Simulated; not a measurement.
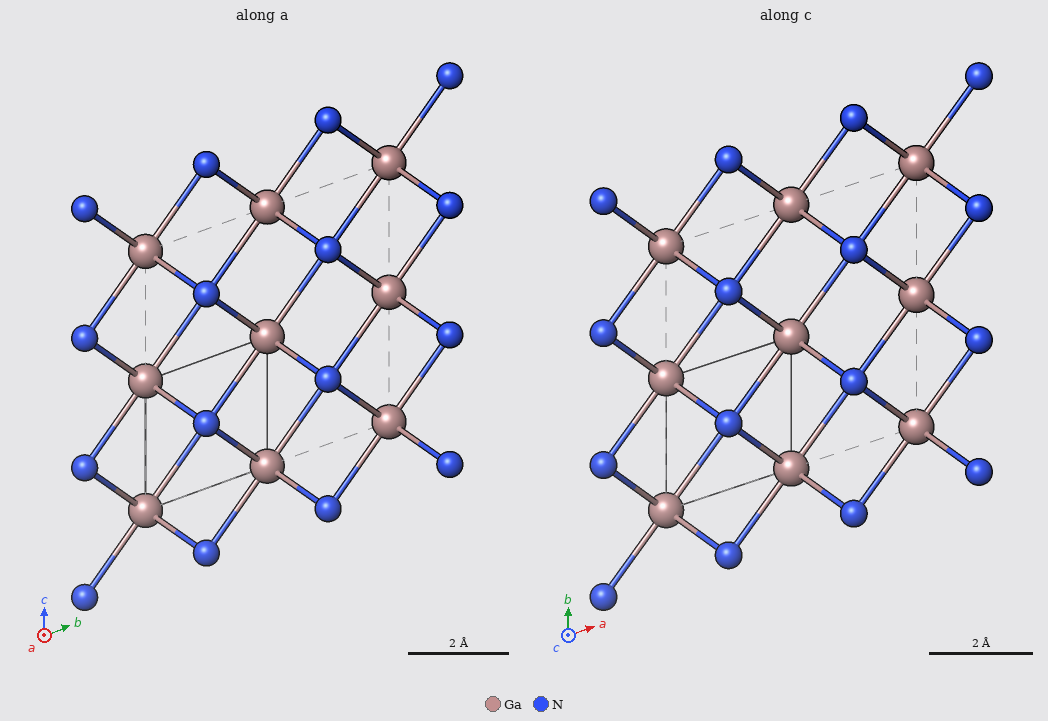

An orthographic ball-and-stick view of the structure, along the a axis and along the c axis. The drawing covers 2×2×2 cells, and the solid lines enclose one simulation cell. A few atoms beyond the faces are included.

Input used:
```yaml
crystal:
  lattice:
    - [0.0, 2.1296003866, 2.088508512]
    - [2.1296003866, 0.0, 2.088508512]
    - [2.1296003866, 2.1296003866, 0.0]
  atoms:
    - { symbol: Ga, position: [0.0, 0.0, 0.0] }
    - { symbol: "N", position: [0.5, 0.5, 0.5] }
kpoints:
  mp_grid: { grid: [8, 8, 8] }
hamiltonian:
  xc: r2scan
scf:
  occupations: { method: fixed }
dielectric: {}
```
Run as:
```sh
dft run input.yaml --threads 2 --pin off --max-ram 20275MiB --backend cpu --events-out ev --progress --plain --runs-dir out
```

Electronic-structure method: DFT, r2SCAN, plane waves, PAW. Parameters: wavefunction cutoff 500 eV, 8×8×8 k-mesh, no spin polarisation.

**Is the electronic structure metallic or gapped?**

A semiconductor at this level, with a gap of 0.99 eV, indirect; the smallest direct gap is 3.18 eV.

**What is the mean of the ε∞ tensor's diagonal?**

ε∞ averages 7.4.

The starting point was a structure type filled with these elements by a generator (whether the compound takes this form wasn't checked). The cell was then strained or its atoms displaced on purpose. The program was used for an electronic-structure calculation on it.

The run behind this (2 atoms in its input) took 37 s of wall time on 2 threads of AMD EPYC 7R13 (Zen 3), with a peak memory of 0.93 GiB. The host was shared, and the program was a development build.
